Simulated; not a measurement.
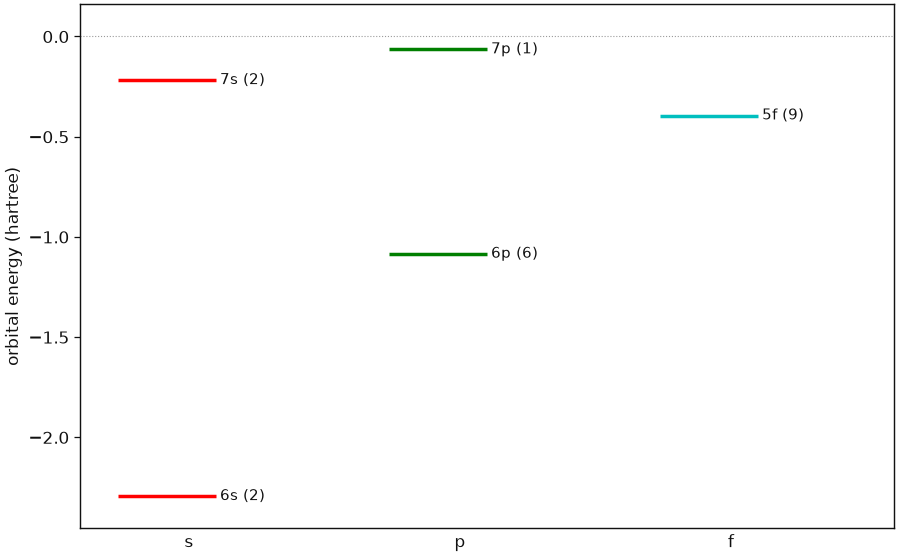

*The outer levels are drawn by angular momentum (occupations in brackets).*

The highest occupied level is 7p at −0.0654 hartree. The highest 3 occupied levels, from the top down, are 7p (−0.0654 hartree), 7s (−0.219 hartree), 5f (−0.395 hartree). The open 5f shell lies under a filled one.

**Atomic calculation for Cf**

- system: atomic californium (Cf) in the configuration [Rn] 5f9 7s2 7p1.
- method: scalar-relativistic Kohn-Sham, BLYP, spin-unpolarised, spherical densities, finite nucleus (the in-house radial solver)

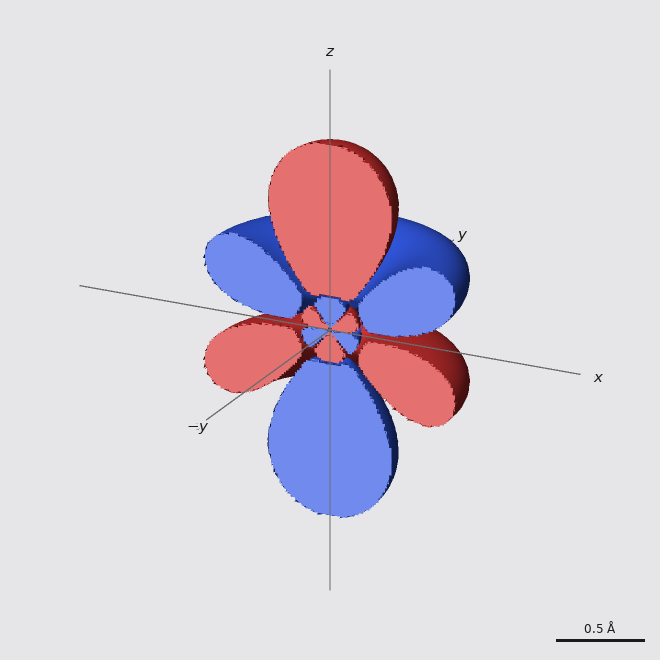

*The 5f(z³) orbital. The surface of constant |ψ| that holds about 85 % of the electron is drawn, red where ψ is positive and blue where it is negative, with the half in front of the xz plane cut away and the cut face painted. The radial function comes from the spherical calculation and is multiplied by a real spherical harmonic; the overall sign is chosen so that the largest lobe of P(r) is positive; at the scalar-relativistic level it is the large component.*

It has the nodal plane xy and two cones about z and 1 radial node, at r = 0.384 bohr. The outermost maximum of P² lies at 0.865 bohr, ⟨r⟩ = 1.14 bohr, 90 % of the charge lies within 1.82 bohr, and the eigenvalue is −10.8 eV, with 9 electrons in the shell.

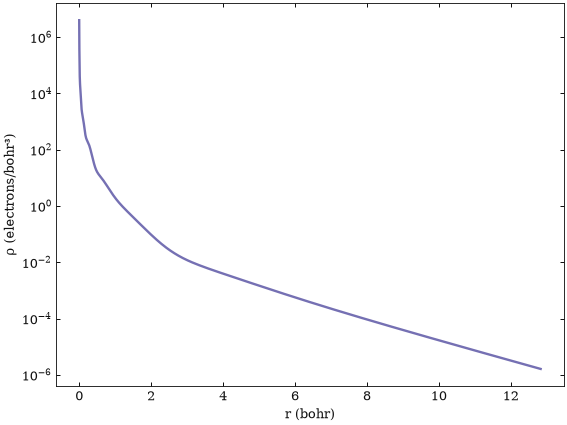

*The electron density ρ(r) on a logarithmic scale.*

The density falls from 4.0×10⁶ electrons/bohr³ at the inner end (r = 0.00051 bohr) to 0.001 at r = 5.40 bohr, a common measure of the size of an atom or ion. The highest occupied orbital, 7p (⟨r⟩ = 5.40 bohr, −1.78 eV), is also the most diffuse and sets the fall-off far out: over the last part drawn ln ρ falls by 0.83 per bohr, against 2√(−2ε) = 0.72 for the pure exponential. The steps in the slope mark the shells; the radial density has its minima at 0.016, 0.068 and 0.19 bohr.

Input and output of the run follow.

Input:
```
Z 98
configuration [Rn] 5f9 7s2 7p1
relativity scalar-relativistic
functional b88,lyp
spin unpolarised
nucleus finite rms 5.8435 fm
c 137.035999084
```

Energies in input and log are in hartree, lengths in bohr (the nuclear radius in fm).

Output:
```
1s      1   2.0000       -4979.69254806
2s      1   2.0000        -954.66404713
2p      1   6.0000        -774.60888560
3s      1   2.0000        -246.05612777
3p      1   6.0000        -196.79326873
3d      1  10.0000        -158.05881898
4s      1   2.0000         -65.13019098
4p      1   6.0000         -49.07619803
4d      1  10.0000         -34.33141700
4f      1  14.0000         -19.22970542
5s      1   2.0000         -15.04553192
5p      1   6.0000          -9.92598972
5d      1  10.0000          -4.92836744
5f      1   9.0000          -0.39546101
6s      1   2.0000          -2.29468876
6p      1   6.0000          -1.08554205
7s      1   2.0000          -0.21892386
7p      1   1.0000          -0.06543541
Etot -32914.07908124777
Ekin 39787.24289112154
Encl -84286.24348806756
Eh 12115.665032228204
Exc -530.7435165299607
err 8.921895748883215e-09
it 16
```

Orbitals:

```
orbital  occupation  energy (eV)  ⟨r⟩ (bohr)  outer maximum (bohr)
     1s           2    −135504.3     0.01240               0.00721
     2s           2     −25977.7     0.05199                0.0437
     2p           6     −21078.2     0.04935                0.0381
     3s           2      −6695.5      0.1343                 0.124
     3p           6      −5355.0      0.1400                 0.129
     3d          10      −4301.0      0.1278                 0.105
     4s           2      −1772.3      0.2890                 0.276
     4p           6      −1335.4      0.3140                 0.298
     4d          10     −934.205      0.3247                 0.300
     4f          14     −523.267      0.3156                 0.258
     5s           2     −409.410      0.5891                 0.563
     5p           6     −270.100      0.6665                 0.629
     5d          10     −134.108      0.7715                 0.703
     6s           2      −62.442       1.290                  1.18
     6p           6      −29.539       1.619                  1.43
     5f           9      −10.761       1.140                 0.865
     7s           2       −5.957       3.534                  3.03
     7p           1       −1.781       5.405                  4.42
```

Key numbers:

- outcome: converged
- total energy: −32914.0791 hartree
- kinetic energy: 39787.2429 hartree
- electron–nucleus energy: −84286.2435 hartree
- Hartree energy: 12115.6650 hartree
- exchange–correlation energy: −530.743517 hartree
- radius at density 0.001 e/bohr³: 5.40 bohr
- SCF iterations: 16
- hardware: 1 CPU thread, shared host

The run behind this needed 0.21 s (wall time) on one thread (processor not recorded).
